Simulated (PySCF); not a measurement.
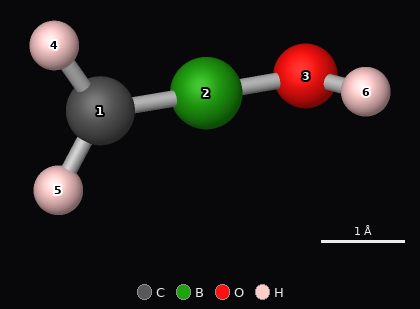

*The structure as given in the input (ball-and-stick view, seen at a tilt; atoms are numbered from 1 in the order of the input).*

CH3BO: excited-state calculation

- system: CH3BO
- method: TDDFT CAM-B3LYP/def2-SVPD, vertical, gas phase, core orbitals frozen in the response (PySCF 2.14.0)

The geometry comes from this level: PBE0-D3(BJ)/def2-SVP.

## Log
```
coarse grid: 5120 points
cycle   1  E = -139.7010654670  dE =  3.217e-01  |g| = 5.970e-01  |ddm| = 3.287e+00
cycle   2  E = -139.6919331306  dE =  9.132e-03  |g| = 6.729e-01  |ddm| = 1.242e+00
cycle   3  E = -139.7816016791  dE = -8.967e-02  |g| = 5.356e-02  |ddm| = 6.425e-01
cycle   4  E = -139.7821124971  dE = -5.108e-04  |g| = 2.922e-02  |ddm| = 8.077e-02
cycle   5  E = -139.7823363193  dE = -2.238e-04  |g| = 8.270e-03  |ddm| = 3.421e-02
cycle   6  E = -139.7823577309  dE = -2.141e-05  |g| = 1.693e-03  |ddm| = 1.657e-02
cycle   7  E = -139.7823592341  dE = -1.503e-06  |g| = 6.082e-04  |ddm| = 3.899e-03
final grid: 49744 points
cycle   8  E = -139.8142944747  dE = -1.963e-05  |g| = 1.532e-03  |ddm| = 2.824e-02
cycle   9  E = -139.8142947450  dE = -2.703e-07  |g| = 1.233e-03  |ddm| = 4.042e-03
cycle  10  E = -139.8142951323  dE = -3.873e-07  |g| = 2.369e-04  |ddm| = 1.561e-03
cycle  11  E = -139.8142951467  dE = -1.436e-08  |g| = 1.015e-04  |ddm| = 4.161e-04
cycle  12  E = -139.8142951494  dE = -2.684e-09  |g| = 2.546e-05  |ddm| = 1.450e-04
cycle  13  E = -139.8142951495  dE = -1.356e-10  |g| = 1.067e-05  |ddm| = 3.376e-05
```

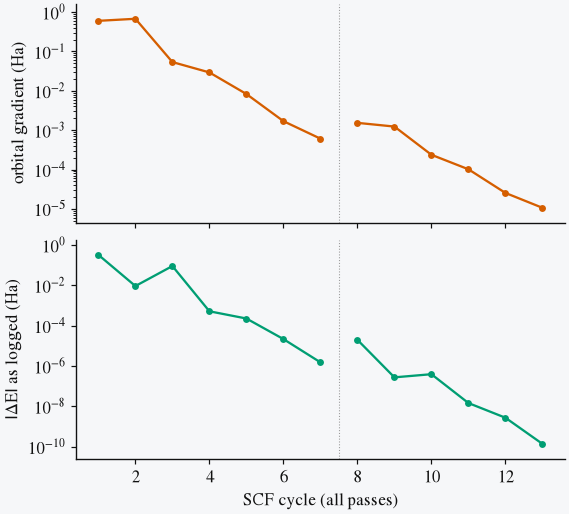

*Convergence of the self-consistent field: orbital gradient and size of the energy change against the SCF cycle. The dotted line marks the change from a coarse to the final integration grid.*

The first 7 cycles use a coarse grid, the final grid takes over at cycle 8, and the field converges after 13 cycles in all.

```
converged SCF energy = -139.8142951495

Static polarisability (au): isotropic 34.197, principal 26.655 30.583 45.352

Singlet excitations
state   eV       nm        f      main configurations
  1   4.2812    289.6   0.00000   H->L+1 0.99
  2   4.6738    265.3   0.03619   H->L 0.96
  3   6.4164    193.2   0.05005   H->L+2 0.95
  4   7.3108    169.6   0.00158   H->L+4 0.91
  5   7.3961    167.6   0.27730   H->L+5 0.78, H->L+3 0.12
  6   7.5271    164.7   0.00274   H->L+3 0.74, H->L+5 0.12, H->L+6 0.10
```

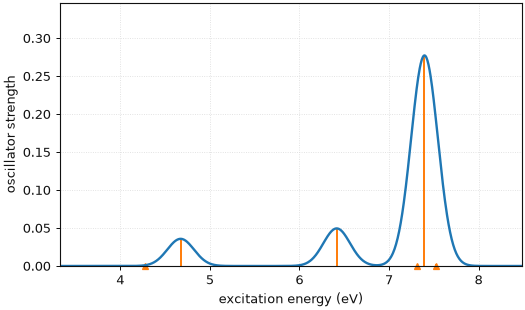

*Computed excitations as sticks (degenerate states added up, dark ones marked on the axis), with a Gaussian envelope of 0.35 eV full width at half maximum, scaled to the tallest.*

Of the 6 states the lowest lies at 4.28 eV (f = 0.000); the strongest line is at 7.40 eV, or 168 nm (f = 0.277).

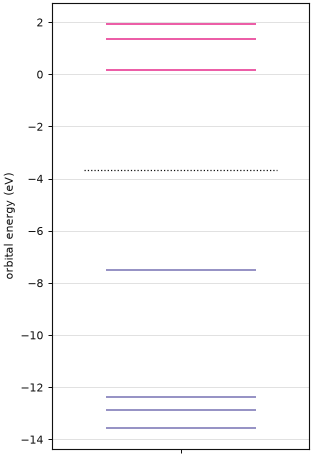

*Orbital energies near the frontier; the dotted line parts filled from empty levels, and levels within 0.02 eV of each other stand side by side.*

Highest filled −7.49 eV, lowest empty 0.15 eV, 7.64 eV apart.

The run was set up as follows.

## Input file
```
{"job": {"kind": "uv", "xc": "CAM-B3LYP", "basis": "def2-SVPD", "dynamic": true, "nstates": 6, "ntriplets": 0}, "charge": 0, "multiplicity": 1}
C     -1.183485     0.067135    -0.060442
B      0.193928     0.240353    -0.152386
O      1.493060     0.429324    -0.240836
H     -1.699718     0.055426     0.902412
H     -1.809140    -0.047641    -0.949130
H      2.022317    -0.377612    -0.224397
```

The first line tells a small driver script what to run in PySCF; the rest is the geometry in Å.

Launched with:
```bash
OMP_NUM_THREADS=1 python <driver script> task.json out
```

## Summary

| quantity | value |
| --- | --- |
| outcome | converged |
| total energy | −139.814295 hartree |
| HOMO | −7.49 eV |
| LUMO | 0.15 eV |
| dipole moment | 2.35 D |
| mean polarisability | 34.20 a.u. |
| lowest excitation | 4.28 eV |
| hardware | 1 CPU thread, shared host |
| wall time | 8.9 s |
| peak memory | 0.38 GiB |

Hardware used: one thread of Intel Xeon at 2.5 GHz. The machine was shared with other jobs.
